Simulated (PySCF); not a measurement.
## Run report: C$_{4}$H$_{2}$FO$_{2}$ (charge −1), NMR shielding calculation

- system: C$_{4}$H$_{2}$FO$_{2}$, charge −1
- method: GIAO PBE0/pcSseg-1 NMR shielding, non-relativistic, gas phase (PySCF 2.14.0)

The geometry comes from this level: GFN2-xTB. Figures and captions count atoms from 1; the log counts them from 0 in places.

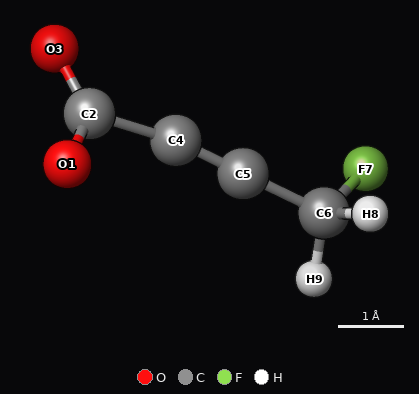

*The input geometry (ball-and-stick view, seen at a tilt; atoms are numbered from 1 in the order of the input).*

## The input
```
{"job": {"kind": "nmr", "xc": "PBE0", "basis": "pcSseg-1"}, "charge": -1, "multiplicity": 1}
O      2.546863     1.261978    -1.101915
C      2.305575     0.483800    -0.170885
O      3.024673     0.009172     0.706586
C      0.832443     0.072081    -0.163538
C     -0.343377    -0.105971    -0.360734
C     -1.758364    -0.331016    -0.583248
F     -2.332625    -1.200888     0.345826
H     -2.325681     0.606649    -0.499947
H     -1.935946    -0.789812    -1.566193
```

The first line tells a small driver script what to run in PySCF; the rest is the geometry in Å.

Run as:
```bash
OMP_NUM_THREADS=1 python <driver script> task.json out
```

## What the program printed
```
coarse grid: 8848 points
cycle   1  E = -403.1157169968  dE =  1.145e+00  |g| = 1.154e+00  |ddm| = 3.140e+00
cycle   2  E = -402.4844143447  dE =  6.313e-01  |g| = 2.080e+00  |ddm| = 4.303e+00
cycle   3  E = -403.3407769421  dE = -8.564e-01  |g| = 3.082e-01  |ddm| = 3.489e+00
cycle   4  E = -403.3602365460  dE = -1.946e-02  |g| = 1.532e-01  |ddm| = 4.874e-01
cycle   5  E = -403.3632398597  dE = -3.003e-03  |g| = 8.513e-02  |ddm| = 2.380e-01
cycle   6  E = -403.3646973120  dE = -1.457e-03  |g| = 1.408e-02  |ddm| = 9.481e-02
cycle   7  E = -403.3647343029  dE = -3.699e-05  |g| = 4.834e-03  |ddm| = 1.429e-02
cycle   8  E = -403.3647387745  dE = -4.472e-06  |g| = 1.362e-03  |ddm| = 5.031e-03
final grid: 89600 points
cycle   9  E = -403.4354772090  dE = -1.192e-05  |g| = 1.159e-02  |ddm| = 3.214e-02
cycle  10  E = -403.4354335348  dE =  4.367e-05  |g| = 1.941e-02  |ddm| = 3.574e-02
cycle  11  E = -403.4355005969  dE = -6.706e-05  |g| = 1.804e-03  |ddm| = 2.384e-02
cycle  12  E = -403.4355012396  dE = -6.427e-07  |g| = 4.881e-04  |ddm| = 1.672e-03
cycle  13  E = -403.4355012828  dE = -4.326e-08  |g| = 1.551e-04  |ddm| = 4.518e-04
cycle  14  E = -403.4355012874  dE = -4.611e-09  |g| = 4.727e-05  |ddm| = 1.332e-04
cycle  15  E = -403.4355012877  dE = -3.068e-10  |g| = 2.036e-05  |ddm| = 5.155e-05
```

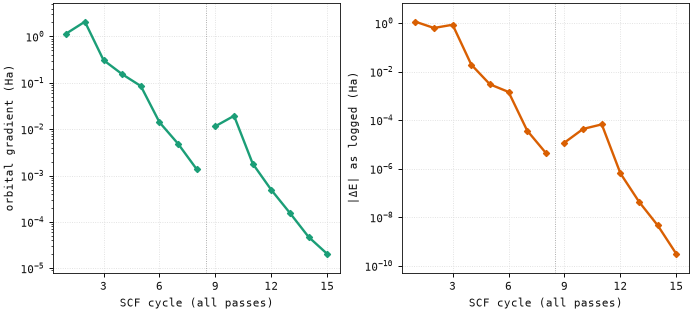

*Convergence of the self-consistent field: orbital gradient and size of the energy change against the SCF cycle. The dotted line marks the change from a coarse to the final integration grid.*

The first 8 cycles use a coarse grid, the final grid takes over at cycle 9, and the field converges after 15 cycles in all.

```
converged SCF energy = -403.4355012877

GIAO shielding tensors (ppm)
atom      isotropic    diamagn.    paramagn.     s11        s22        s33       span
  0 O      -42.138     408.370    -450.507   -276.766    -20.600    170.952    447.718
  1 C       31.313     244.281    -212.968    -72.534     53.704    112.768    185.302
  2 O      -13.608     406.415    -420.023   -236.098    -35.713    230.988    467.087
  3 C       76.574     260.303    -183.729    -19.262     16.773    232.211    251.473
  4 C      120.063     266.974    -146.911     43.399     60.824    255.966    212.567
  5 C      109.625     240.618    -130.992     72.479     88.243    168.154     95.675
  6 F      401.257     473.865     -72.608    355.048    399.799    448.925     93.877
  7 H       26.391      27.887      -1.496     21.435     27.538     30.201      8.766
  8 H       26.388      27.312      -0.924     21.434     27.535     30.196      8.762
```

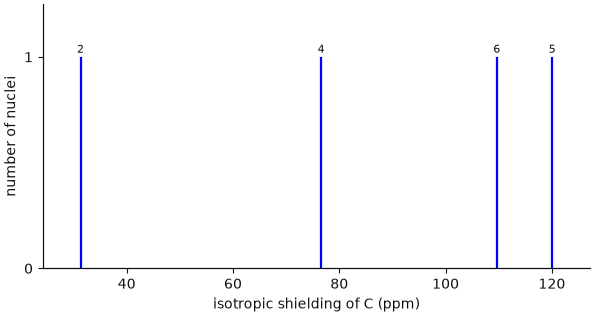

*Isotropic shieldings of the carbon nuclei in this fixed geometry, labelled by atom number; shielding grows to the right, so chemical shift grows to the left.*

The least shielded is C2 (31.3 ppm), the most shielded C5 (120.1 ppm).

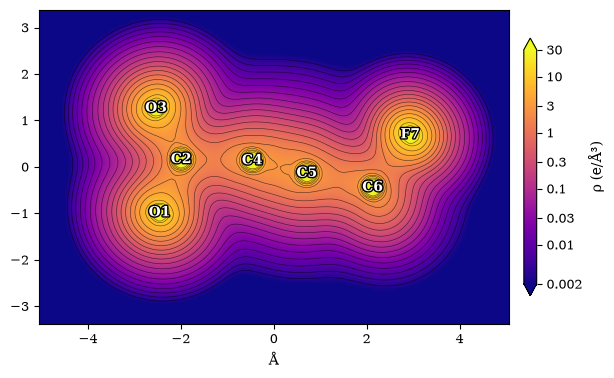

*Total electron density on the plane of atoms C2, C4 and C5.*

Atoms in the plane: O, C and F. C–F (1.40 Å): ρ at the midpoint is about 2 e/Å³, with its minimum of 1.6 e/Å³ about 0.5 Å from C.

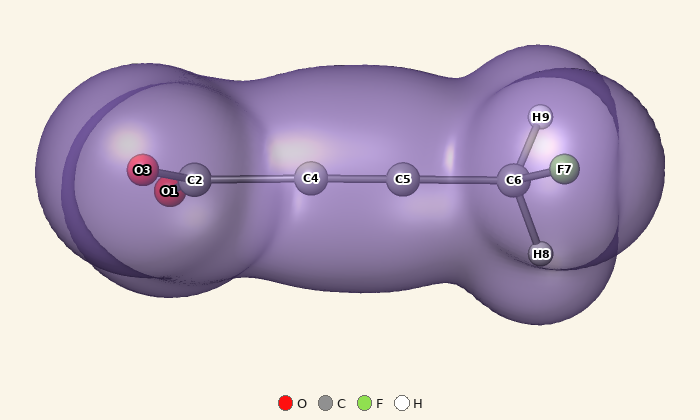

*Isosurface of the electron density at 0.05 e/Å³ (purple), seen from the side.*

At this value the surface is in one piece. On the grid the lowest density along these lines, outside the cores, is 2.7 e/Å³ (C–C, 1.21 Å), 2.7 e/Å³ (C–O, 1.23 Å), 1.6 e/Å³ (C–F, 1.40 Å) and 1.9 e/Å³ (C–H, 1.10 Å).

## Key numbers

```tsv
quantity	value
outcome	converged
total energy	−403.435501 hartree
HOMO	−1.76 eV
LUMO	4.42 eV
isotropic shielding, O	−42.1 to −13.6 ppm
isotropic shielding, C	31.3 to 120.1 ppm
isotropic shielding, F	401.3 ppm
isotropic shielding, H	26.4 ppm
hardware	1 CPU thread, shared host
wall time	15 s
peak memory	0.61 GiB
```

Hardware: one thread of AMD EPYC 7B13. The machine was shared with other jobs.
